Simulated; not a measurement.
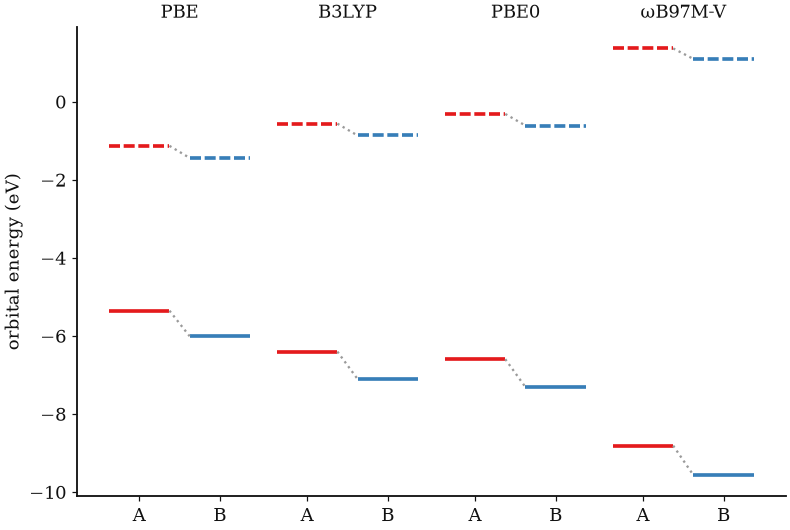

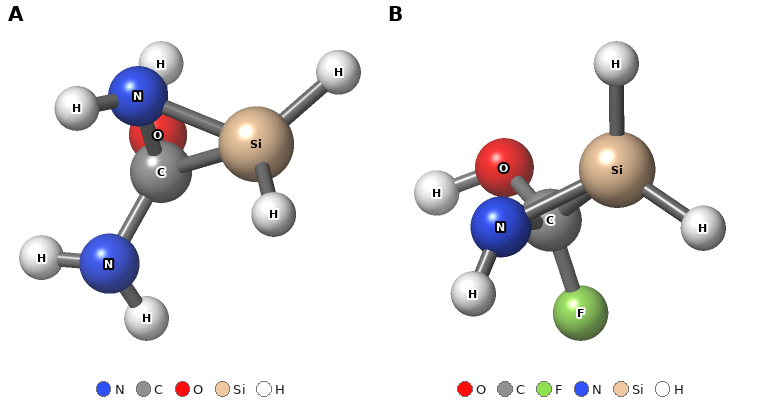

One change: A, CH₆N₂OSi (SMILES N[C@@]1(O)N[SiH2]1), becomes B, CH₄FNOSi (SMILES O[C@]1(F)N[SiH2]1). NH₂ on C is replaced by F. HOMO (solid) and LUMO (dashed) computed in def2-TZVPP at PBE0-D4/def2-TZVP geometries, both minima by their frequencies, gas phase. Empty levels above zero depend strongly on the basis.

What does the change do to HOMO and LUMO?

Answer. PBE: the HOMO falls by 0.65 eV, the LUMO falls by 0.31 eV, and the separation goes from 4.22 to 4.57 eV. B3LYP: the HOMO falls by 0.70 eV, the LUMO falls by 0.30 eV, and the separation goes from 5.84 to 6.24 eV. PBE0: the HOMO falls by 0.72 eV, the LUMO falls by 0.30 eV, and the separation goes from 6.28 to 6.70 eV. ωB97M-V: the HOMO falls by 0.75 eV, the LUMO falls by 0.27 eV, and the separation goes from 10.18 to 10.66 eV.

Do the functionals agree on the effect?

Answer. They agree on the direction for both levels; the HOMO shift lies between −0.75 and −0.65 eV and the LUMO shift between −0.31 and −0.27 eV, while the separations themselves differ by up to 6.1 eV between functionals.
